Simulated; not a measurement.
# YZn: a trial structure relaxed, part 3 of 3

Where does YZn go from the start given, tenorite type (C2/c, No. 15)?

DFT PBE, scalar-relativistic, plane waves, PAW. Earlier steps stand in the parts before.

## 4. Relaxing cell and atoms

input.yaml

```yaml
crystal:
  lattice:
    - [3.580229533, 0.0, 0.0]
    - [0.0, 3.580229533, 0.0]
    - [0.0, 0.0, 3.580229533]
  atoms:
    - { symbol: "Y", position: [0.5, 0.5, 0.5] }
    - { symbol: Zn, position: [0.0, 0.0, 0.0] }
basis:
  ecutwfc: 420
kpoints:
  mp_grid: { grid: [16, 16, 16] }
hamiltonian:
  xc: pbe
scf:
  occupations: { method: gaussian, width: 0.1 }
output:
  forces: true
  stress: true
  eigenvalues: true
  write_density: true
  write_potential: true
  elf: true
  volumetric_format: npy
relax:
  adjacent_minimum: "off"
  f_tol: 0.01
  max_steps: 80
  cell: { stress_tol: 0.05 }
```

Command:

```console
> dft run input.yaml --threads 1 --pin off --max-ram 2560MiB --backend cpu --events-out ev --progress --plain --runs-dir out
```

The program printed (excerpt; [...] marks lines left out):

```text
Warning: RAYON_NUM_THREADS=1 ignored (pool sized by the plan → 1); use --threads N
[...]
Pseudopotentials: kind: paw
Pseudopotential: Y, paw, valence charge 11, recommended cutoff 420 eV (normal), Y.paw
Pseudopotential: Zn, paw, valence charge 12, recommended cutoff 420 eV (normal), Zn.paw
Functional definition: PBE
[...]
Crystal: 2 atoms, lattice volume = 45.892 Å³
[...]
--- Relaxed structure (1 steps of the walk, 1 accepted, 1 SCFs on fresh bases) ---
  F+E_penalty+E_count = -7168.44146313 eV   max|allowed force component| = 1.012e-29 eV/Å   (the final SCF, on the basis selected at the relaxed cell)
  cell:  # Å, volume = 45.8915 Å³
    - [3.580229533, 0.0, 0.0]
    - [0.0, 3.580229533, 0.0]
    - [0.0, 0.0, 3.580229533]
  atoms:
    - { symbol: Y, position: [0.49999999999999994, 0.49999999999999994, 0.49999999999999994] }
    - { symbol: Zn, position: [0.0, 0.0, 0.0] }
```

Wall time 14 s (1 thread of Arm Neoverse V1, shared host); peak memory 0.41 GiB.

Relaxation path:

| step | E - E(step 1) (eV/cell) | largest force component (eV/Å) | pressure (GPa) | volume (Å³) |
| --- | --- | --- | --- | --- |
| 1 | 0.0000 | 0.0000 | -0.04 | 45.89 |
| 2 | 0.0000 | 0.0000 | -0.04 | 45.89 |

Step 1 is the start. Step 2 repeats the geometry before it on a plane-wave basis chosen anew for that cell, so its energy need not be comparable with the rows above.

|  | before | after | change |
| --- | --- | --- | --- |
| a (Å) | 3.580 | 3.580 | 0.0 % |
| b (Å) | 3.580 | 3.580 | 0.0 % |
| c (Å) | 3.580 | 3.580 | 0.0 % |
| volume (Å³/atom) | 22.95 | 22.95 | 0.0 % |
| shortest distance (Å) | 3.101 | 3.101 | 0.0 % |
| space group (0.01 Å) | Pm-3m | Pm-3m | same |

The run keeps the 48 symmetry operations of the start, so it could not have lowered the symmetry.

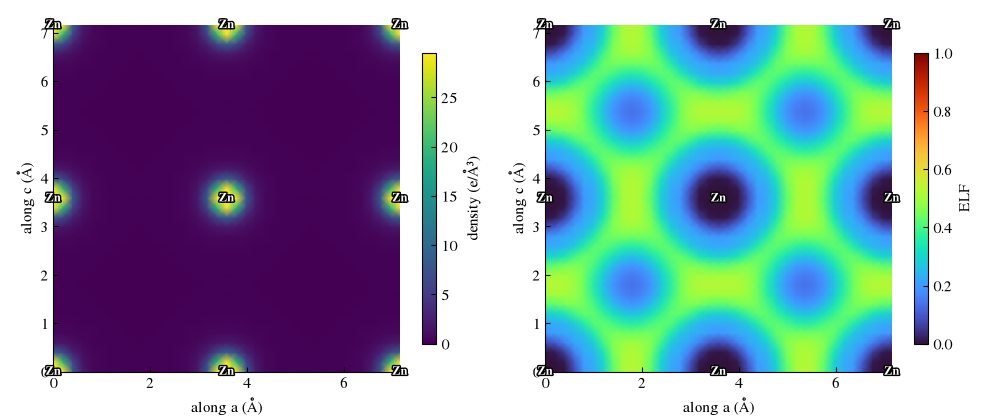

Density (left) and ELF (right) in a lattice plane of the grid's cell (edges 3.58 and 3.58 Å, at 0.000 of the third edge), which holds Zn. Only atoms in the plane are labelled; the density scale stops at 29.52 e/Å³. Both are smooth fields of the valence electrons: close to the nuclei they are not physical.

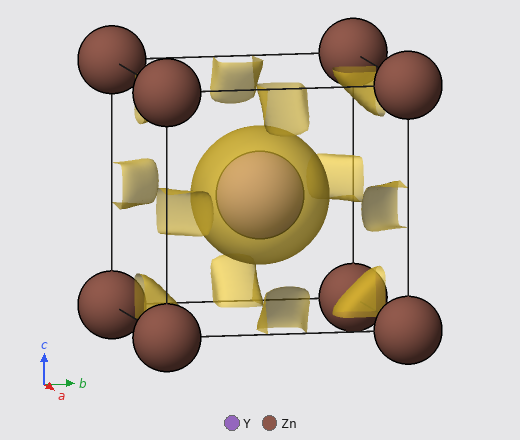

Surface of ELF = 0.47, drawn in one cell.

Outside the cores ELF peaks at 0.53 between the atoms, 1.8 Å from Zn.

## 5. Results

The summary covers parts 1 to 3. Changes of volume or cell count from the first structure of part 1.

Formation energies count from the elements, computed with the same settings in runs not shown here.

| quantity | value |
| --- | --- |
| cell | a = 3.580 Å, b = 3.580 Å, c = 3.580 Å, α = 90.00°, β = 90.00°, γ = 90.00° |
| space group | Pm-3m (No. 221) |
| volume | 22.95 Å³/atom |
| gap on the mesh | none (metal) |
| formation energy from the elements | -0.368 eV/atom |

In words: The structure ended in another space group than at the start: C2/c to Pm-3m. With -0.37 eV/atom it lies under the elements, which doesn't yet make it stable against other compounds of them.
